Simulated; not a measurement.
# Two runs on Sn₃BiAs

System: Sn₃BiAs (5 atoms in the cell).
Method of run A: DFT LDA, scalar-relativistic, plane waves, PAW, no spin polarisation.

Text and figures count atoms from 1; the logs count them from 0 in places.

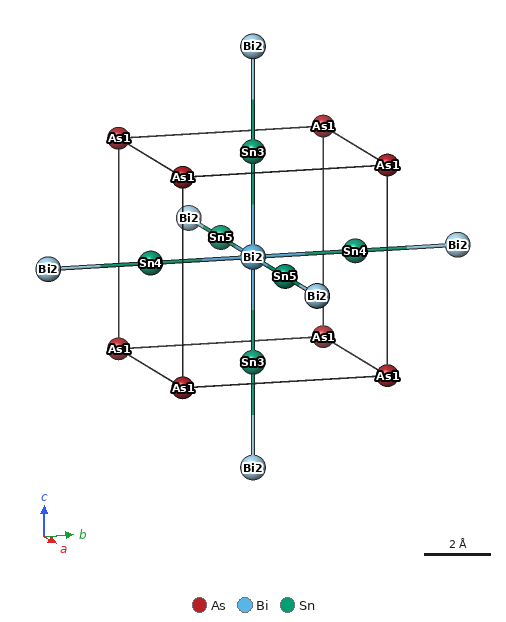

The input geometry (ball-and-stick view of the cell of the calculation, seen slightly off an axis; neighbours outside the cell are drawn fainter; atoms are numbered from 1 in the order of the input).

## The input, run A
```yaml
crystal:
  lattice:
    - [6.6, 0.0, 0.0]
    - [0.0, 6.6, 0.0]
    - [0.0, 0.0, 6.6]
  atoms:
    - { symbol: As, position: [0.0, 0.0, 0.0] }
    - { symbol: Bi, position: [0.5, 0.5, 0.5] }
    - { symbol: Sn, position: [0.5, 0.5, 0.0] }
    - { symbol: Sn, position: [0.5, 0.0, 0.5] }
    - { symbol: Sn, position: [0.0, 0.5, 0.5] }
basis:
  ecutwfc: 420
kpoints:
  mp_grid: { grid: [4, 4, 4] }
hamiltonian:
  xc: lda
scf:
  occupations: { method: gaussian, width: 0.05 }
output:
  forces: true
  stress: true
  eigenvalues: true
```

Launched with:
```bash
dft run input.yaml --threads 1 --pin off --max-ram 1228MiB --backend cpu --events-out ev --progress --plain --runs-dir out
```

Hardware: 1 thread of Intel Xeon @ 2.50GHz (Skylake/Cascade Lake), 128 GiB of memory available, shared host.

## Output, shortened to warnings, some set-up lines, iterations and results (run A)
```
Basis set: ecut = 420 eV, 5575 PW (Γ)
Symmetry: 48 space group operations
k-points: 10 of 64
Initial density: superposition of atomic densities (neutral atoms: chi_scale 0, normalization atom), corrected by the library's trained network
[...]
SCF iter   1: F=—  HF=-34489.882093 eV  |F-HF|=—  |Δ(HF+E_count)|=         —  Δρ=5.70e-3  dr2=3.46e-1  ethr=1.77e-3  ⟨swp⟩=8.6  Hψ=1971  notcnv=0
SCF iter   2: F=—  HF=-34489.870379 eV  |F-HF|=—  |Δ(HF+E_count)|=   1.17e-2  Δρ=4.23e-3  dr2=2.34e-1  ethr=4.81e-4  ⟨swp⟩=3.9  Hψ=847  notcnv=0  defer=17
SCF iter   3: F=—  HF=-34489.853202 eV  |F-HF|=—  |Δ(HF+E_count)|=   1.72e-2  Δρ=9.05e-4  dr2=1.59e-2  ethr=3.25e-4  ⟨swp⟩=2.0  Hψ=478  notcnv=0  defer=17
SCF iter   4: F=—  HF=-34489.852041 eV  |F-HF|=—  |Δ(HF+E_count)|=   1.16e-3  Δρ=4.53e-4  dr2=9.92e-4  ethr=2.21e-5  ⟨swp⟩=1.1  Hψ=425  notcnv=0  defer=17
SCF iter   5: F=—  HF=-34489.851896 eV  |F-HF|=—  |Δ(HF+E_count)|=   1.45e-4  Δρ=1.59e-4  dr2=2.01e-4  ethr=1.38e-6  ⟨swp⟩=2.0  Hψ=674  notcnv=0  defer=17
SCF iter   6: F=—  HF=-34489.851873 eV  |F-HF|=—  |Δ(HF+E_count)|=   2.38e-5  Δρ=4.47e-5  dr2=1.31e-5  ethr=2.79e-7  ⟨swp⟩=2.7  Hψ=733  notcnv=0  defer=17
SCF iter   7: F=—  HF=-34489.851858 eV  |F-HF|=—  |Δ(HF+E_count)|=   1.48e-5  Δρ=3.41e-5  dr2=1.81e-5  ethr=1.81e-8  ⟨swp⟩=2.0  Hψ=779  notcnv=0  defer=17
SCF iter   8: F=—  HF=-34489.851857 eV  |F-HF|=—  |Δ(HF+E_count)|=   1.15e-6  Δρ=9.18e-6  dr2=1.25e-6  ethr=1.81e-8  ⟨swp⟩=1.6  Hψ=434  notcnv=0  defer=17
SCF iter   9: F=-34489.851857 eV  HF=-34489.851857 eV  |F-HF|=4.78e-8  |Δ(HF+E_count)|=   8.42e-8  Δρ=1.74e-6  dr2=5.08e-8  ethr=1.39e-10  ⟨swp⟩=10.1  Hψ=1917  notcnv=0
SCF 1 converged in 9 iterations: F = -34489.851857 eV  dr2 = 5.08e-8
SCF converged after 9 iterations
Free energy (F): -34489.851857 eV
Harris-Foulkes:  -34489.851857 eV  (|F-HF|=4.78e-8)
Internal energy: -34489.839200 eV  (E = F + TS)
E sigma→0 (E₀):  -34489.845529 eV
Entropy (-TS):   -0.012656 eV (-2.531 meV/atom)
Fermi energy:    2.654260 eV
--- Per-component energies (eV) ---
  E_band       = -1152.250631
  E_kinetic    = 947.110078
  E_local      = -8763.841709  (includes V_loc(G=0)·N_el)
  E_nonlocal   = -189.896830
  E_hartree    = 4232.648014
  E_xc         = -1353.136093
  E_vxc        = -501.707663  (∫ρ·V_xc dr)
  E_paw        = -24079.779375  (= ΣΔE_a)
  E_vpaw       = -1109.202767  (= ΣTr[D̂ρ^β])
  E_aug_tail   = -0.000519  (compensation charges beyond the density's cutoff)
  E_ewald      = -5286.287806
  E_core_change = 3.345040  (= ΣΔE_core)
  E_smearing   = -0.012656  (= −TS)
  E_closure    = -0.000000  (closes the sum)
  Σ components = -34489.851857   (vs F -34489.851857, Δ=0.00e0)
--- Forces (eV/Å), atoms counted from 1 ---
  atom   1  As     0.00000000     0.00000000     0.00000000
  atom   2  Bi     0.00000000    -0.00000000     0.00000000
  atom   3  Sn     0.00000000    -0.00000000    -0.00000000
  atom   4  Sn     0.00000000     0.00000000     0.00000000
  atom   5  Sn     0.00000000    -0.00000000     0.00000000
  max |Σ_I F_I| component: 1.43e-28 eV/Å
--- Stress (GPa, compression-positive) ---
       -5.671264       0.000000       0.000000
        0.000000      -5.671264       0.000000
        0.000000       0.000000      -5.671264
  P = ⅓ Tr σ = -5.6713 GPa (-56.713 kbar)
```

The input of run B differs as follows (lines with − go, lines with + come):
```diff
-    - [6.6, 0.0, 0.0]
-    - [0.0, 6.6, 0.0]
-    - [0.0, 0.0, 6.6]
+    - [6.284882124, 0.0, 0.0]
+    - [0.0, 6.284882124, 0.0]
+    - [0.0, 0.0, 6.284882124]
```

Predict how the results change.

With the same functional and potentials, run B lies 281.4 meV per atom lower. The volume per atom goes from 57.50 to 49.65 Å³. The SCF takes 8 iterations against 9. The plane waves at Γ go from 5575 to 4945. On the same kind of shared host run B took about 0.57 times as long.

## Output, shortened to warnings, some set-up lines, iterations and results (run B)
```
Basis set: ecut = 420 eV, 4945 PW (Γ)
Symmetry: 48 space group operations
k-points: 10 of 64
Initial density: superposition of atomic densities (neutral atoms: chi_scale 0, normalization atom), corrected by the library's trained network
[...]
SCF iter   1: F=—  HF=-34491.292134 eV  |F-HF|=—  |Δ(HF+E_count)|=         —  Δρ=5.11e-3  dr2=1.58e-1  ethr=1.77e-3  ⟨swp⟩=8.1  Hψ=1999  notcnv=0
SCF iter   2: F=—  HF=-34491.267196 eV  |F-HF|=—  |Δ(HF+E_count)|=   2.49e-2  Δρ=2.33e-3  dr2=1.80e-2  ethr=2.20e-4  ⟨swp⟩=2.2  Hψ=847  notcnv=0  defer=17
SCF iter   3: F=—  HF=-34491.260670 eV  |F-HF|=—  |Δ(HF+E_count)|=   6.53e-3  Δρ=1.28e-3  dr2=6.23e-3  ethr=2.50e-5  ⟨swp⟩=2.0  Hψ=746  notcnv=0  defer=7
SCF iter   4: F=—  HF=-34491.258903 eV  |F-HF|=—  |Δ(HF+E_count)|=   1.77e-3  Δρ=1.14e-4  dr2=2.52e-5  ethr=8.66e-6  ⟨swp⟩=2.0  Hψ=624  notcnv=0  defer=7
SCF iter   5: F=—  HF=-34491.258879 eV  |F-HF|=—  |Δ(HF+E_count)|=   2.41e-5  Δρ=2.43e-5  dr2=2.62e-6  ethr=3.50e-8  ⟨swp⟩=2.7  Hψ=797  notcnv=0  defer=7
SCF iter   6: F=—  HF=-34491.258879 eV  |F-HF|=—  |Δ(HF+E_count)|=   1.58e-7  Δρ=8.20e-6  dr2=4.51e-7  ethr=3.63e-9  ⟨swp⟩=2.0  Hψ=772  notcnv=0  defer=7
SCF iter   7: F=—  HF=-34491.258879 eV  |F-HF|=—  |Δ(HF+E_count)|=   6.02e-9  Δρ=3.34e-6  dr2=1.11e-7  ethr=1.39e-10  ⟨swp⟩=9.5  Hψ=1675  notcnv=0
SCF iter   8: F=-34491.258879 eV  HF=-34491.258879 eV  |F-HF|=8.01e-9  |Δ(HF+E_count)|=   1.35e-8  Δρ=1.04e-6  dr2=9.65e-9  ethr=1.39e-10  ⟨swp⟩=3.8  Hψ=1229  notcnv=0
SCF 1 converged in 8 iterations: F = -34491.258879 eV  dr2 = 9.65e-9
SCF converged after 8 iterations
Free energy (F): -34491.258879 eV
Harris-Foulkes:  -34491.258879 eV  (|F-HF|=8.01e-9)
Internal energy: -34491.253434 eV  (E = F + TS)
E sigma→0 (E₀):  -34491.256156 eV
Entropy (-TS):   -0.005445 eV (-1.089 meV/atom)
Fermi energy:    3.827639 eV
--- Per-component energies (eV) ---
  E_band       = -1076.573315
  E_kinetic    = 950.221653
  E_local      = -8313.907530  (includes V_loc(G=0)·N_el)
  E_nonlocal   = -189.331821
  E_hartree    = 4046.130258
  E_xc         = -1355.516972
  E_vxc        = -504.884315  (∫ρ·V_xc dr)
  E_paw        = -24080.856412  (= ΣΔE_a)
  E_vpaw       = -1110.929773  (= ΣTr[D̂ρ^β])
  E_aug_tail   = -0.000516  (compensation charges beyond the density's cutoff)
  E_ewald      = -5551.337134
  E_core_change = 3.345040  (= ΣΔE_core)
  E_smearing   = -0.005445  (= −TS)
  E_closure    = -0.000000  (closes the sum)
  Σ components = -34491.258879   (vs F -34491.258879, Δ=0.00e0)
--- Forces (eV/Å), atoms counted from 1 ---
  atom   1  As    -0.00000000     0.00000000     0.00000000
  atom   2  Bi     0.00000000     0.00000000     0.00000000
  atom   3  Sn     0.00000000     0.00000000     0.00000000
  atom   4  Sn     0.00000000     0.00000000     0.00000000
  atom   5  Sn     0.00000000    -0.00000000     0.00000000
  max |Σ_I F_I| component: 1.09e-28 eV/Å
--- Stress (GPa, compression-positive) ---
       -5.733875      -0.000000      -0.000000
        0.000000      -5.733875       0.000000
       -0.000000       0.000000      -5.733875
  P = ⅓ Tr σ = -5.7339 GPa (-57.339 kbar)
```

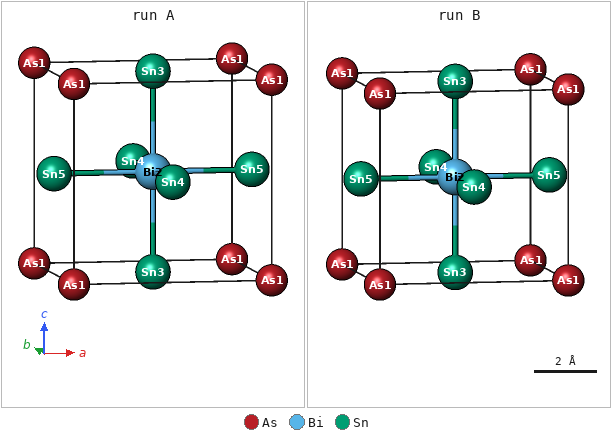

The two input geometries at one scale (ball-and-stick view of the cell of the calculation, seen slightly off an axis). No atom moves by more than 0.005 Å relative to the cell. Cell: a = b = c 6.600 → 6.285 Å (−4.8 %). Volume −13.7 %. Among the contacts that change: Bi2–Sn3 3.300 → 3.142 Å.

## The two runs side by side

| quantity | run A | run B |
| --- | --- | --- |
| outcome | converged | converged |
| free energy per atom (eV) | −6897.9704 | −6898.2518 |
| energy per atom, smearing taken to zero (eV) | −6897.9691 | −6898.2512 |
| gap on the mesh (eV) | 0.00 | 0.00 |
| pressure (GPa) | −5.67 | −5.73 |
| volume per atom (Å³) | 57.50 | 49.65 |
| largest force (eV/Å) | 0.000 | 0.000 |
| SCF iterations | 9 | 8 |
| irreducible k-points | 10 | 10 |
| plane waves at Γ | 5575 | 4945 |
| wall time (shared host) | 13 s | 7.7 s |

For both runs: Spin–orbit coupling is left out, which matters for Bi. The cell is under a tension of 5.7 GPa at this level, so it is not at its equilibrium volume.
